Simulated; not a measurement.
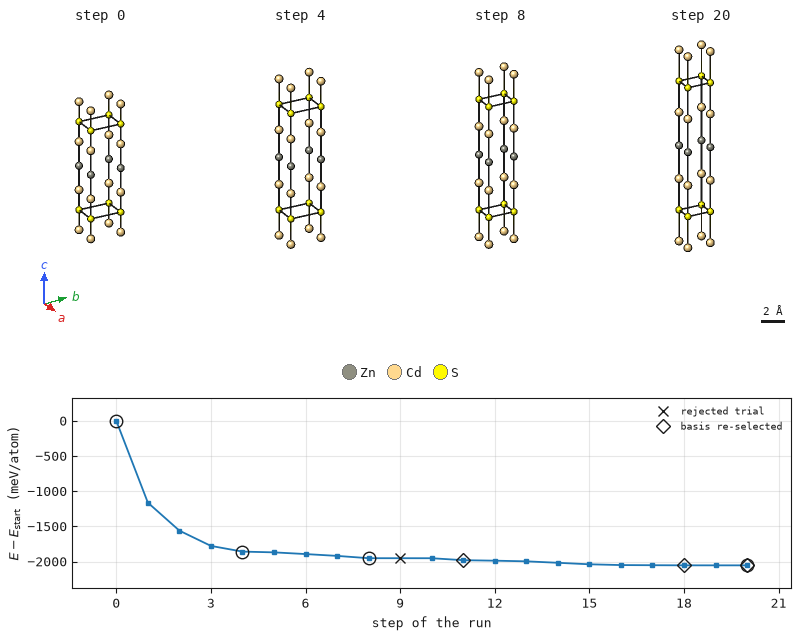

Frames of a relaxation of solid ZnCd$_{2}$S (a generated structure, set up in P6/mmm) (coarse preliminary run), marked on the history of the run. Style: ball-and-stick. Shown: the cell of the calculation, slightly off an axis.

The calculation used DFT PBE, scalar-relativistic, plane waves, PAW. Set-up: plane-wave cutoff 420 eV; k-point mesh 6 × 6 × 2; occupations gaussian; smearing width 0.1 eV; no spin polarisation; cell and atoms relaxed; force threshold 0.04 eV/Å; at most 70 steps.

**What happens along the run?**

The largest moves relative to the cell, 0.18 Å, are those of Cd atoms. S and Zn stay in place. The volume changes by −17.6 %, with a = b 3.823 → 2.871 Å (−24.9 %), c 8.035 → 11.741 Å (+46.1 %). Near-neighbour distances that change, for instance: Cd–S 1.821 → 2.842 Å, S–S 3.823 → 2.871 Å, Cd–Cd 3.823 → 2.871 Å, Cd–Zn 2.196 → 3.029 Å. Near contacts open: Cd–Zn (2.20 → 3.03 Å). The space group stays P6/mmm (No. 191). The energy falls by 2054 meV per atom in 16 accepted moves (20 points after the start). Largest force component: 14 eV/Å at the start, 0.032 eV/Å at the end. The pressure goes from 44.51 to 0.15 GPa. The line search rejected the trial step at point 9 of the run, counted from 0. At 3 points the geometry stayed and the basis and grid were re-selected for the new cell (energy shift of 27.7 meV per atom at most each time). Energy changes below include the shifts from bases selected anew. From step 0 to 4: Cd atoms move most (0.14 Å), volume +21.0 %, energy −1858 meV per atom. From step 4 to 8: Cd atoms move most (0.03 Å), volume −27.5 %, energy −93.8 meV per atom. From step 8 to 20: Cd atoms move most (0.03 Å), volume −6.1 %, energy −102 meV per atom.

```json
{"step": "0", "E − E(0), meV/atom": "0.00", "largest force component, eV/Å": "13.5865", "pressure, GPa": "44.51", "volume, Å³/atom": "25.427", "note": ""}
{"step": "1", "E − E(0), meV/atom": "-1162.50", "largest force component, eV/Å": "2.4324", "pressure, GPa": "22.88", "volume, Å³/atom": "26.711", "note": ""}
{"step": "2", "E − E(0), meV/atom": "-1560.63", "largest force component, eV/Å": "1.6506", "pressure, GPa": "13.16", "volume, Å³/atom": "28.063", "note": ""}
{"step": "3", "E − E(0), meV/atom": "-1777.57", "largest force component, eV/Å": "0.6485", "pressure, GPa": "6.02", "volume, Å³/atom": "29.374", "note": ""}
{"step": "4", "E − E(0), meV/atom": "-1858.45", "largest force component, eV/Å": "0.1881", "pressure, GPa": "0.77", "volume, Å³/atom": "30.765", "note": ""}
{"step": "5", "E − E(0), meV/atom": "-1869.25", "largest force component, eV/Å": "0.1472", "pressure, GPa": "-0.03", "volume, Å³/atom": "29.717", "note": ""}
{"step": "6", "E − E(0), meV/atom": "-1893.40", "largest force component, eV/Å": "0.0519", "pressure, GPa": "-1.01", "volume, Å³/atom": "27.248", "note": ""}
{"step": "7", "E − E(0), meV/atom": "-1919.40", "largest force component, eV/Å": "0.0101", "pressure, GPa": "-0.82", "volume, Å³/atom": "24.727", "note": ""}
{"step": "8", "E − E(0), meV/atom": "-1952.20", "largest force component, eV/Å": "0.0348", "pressure, GPa": "-0.01", "volume, Å³/atom": "22.311", "note": ""}
{"step": "9", "E − E(0), meV/atom": "-1951.20", "largest force component, eV/Å": "0.0201", "pressure, GPa": "-0.23", "volume, Å³/atom": "21.803", "note": "rejected"}
{"step": "10", "E − E(0), meV/atom": "-1952.66", "largest force component, eV/Å": "0.0136", "pressure, GPa": "0.00", "volume, Å³/atom": "22.042", "note": ""}
{"step": "11", "E − E(0), meV/atom": "-1980.39", "largest force component, eV/Å": "0.0236", "pressure, GPa": "1.74", "volume, Å³/atom": "22.042", "note": "same geometry, new basis"}
{"step": "12", "E − E(0), meV/atom": "-1987.45", "largest force component, eV/Å": "0.1325", "pressure, GPa": "0.05", "volume, Å³/atom": "22.546", "note": ""}
{"step": "13", "E − E(0), meV/atom": "-1996.80", "largest force component, eV/Å": "0.1023", "pressure, GPa": "-0.05", "volume, Å³/atom": "22.388", "note": ""}
{"step": "14", "E − E(0), meV/atom": "-2017.46", "largest force component, eV/Å": "0.0282", "pressure, GPa": "-0.15", "volume, Å³/atom": "21.781", "note": ""}
{"step": "15", "E − E(0), meV/atom": "-2038.81", "largest force component, eV/Å": "0.0117", "pressure, GPa": "1.33", "volume, Å³/atom": "20.528", "note": ""}
{"step": "16", "E − E(0), meV/atom": "-2049.91", "largest force component, eV/Å": "0.0233", "pressure, GPa": "1.38", "volume, Å³/atom": "20.363", "note": ""}
{"step": "17", "E − E(0), meV/atom": "-2051.98", "largest force component, eV/Å": "0.0029", "pressure, GPa": "-0.11", "volume, Å³/atom": "20.923", "note": ""}
{"step": "18", "E − E(0), meV/atom": "-2053.67", "largest force component, eV/Å": "0.0055", "pressure, GPa": "0.09", "volume, Å³/atom": "20.923", "note": "same geometry, new basis"}
{"step": "19", "E − E(0), meV/atom": "-2053.87", "largest force component, eV/Å": "0.0320", "pressure, GPa": "0.15", "volume, Å³/atom": "20.960", "note": ""}
{"step": "20", "E − E(0), meV/atom": "-2053.88", "largest force component, eV/Å": "0.0318", "pressure, GPa": "0.15", "volume, Å³/atom": "20.960", "note": "same geometry, new basis"}
```

Limits of the set-up: the k-point mesh may be coarse for a cell with partly filled bands.

Time and hardware: the PBE cell relaxation behind this (4 atoms in its input) took 1.7 min of wall time on one thread of Intel Xeon Platinum 8259CL (Skylake/Cascade Lake), with a peak memory of 0.46 GiB. Command: `dft run input.yaml --threads 1 --pin off --max-ram 2560MiB --backend cpu --events-out ev --progress --plain --runs-dir out`. The host was shared with other jobs. The program was a development build.
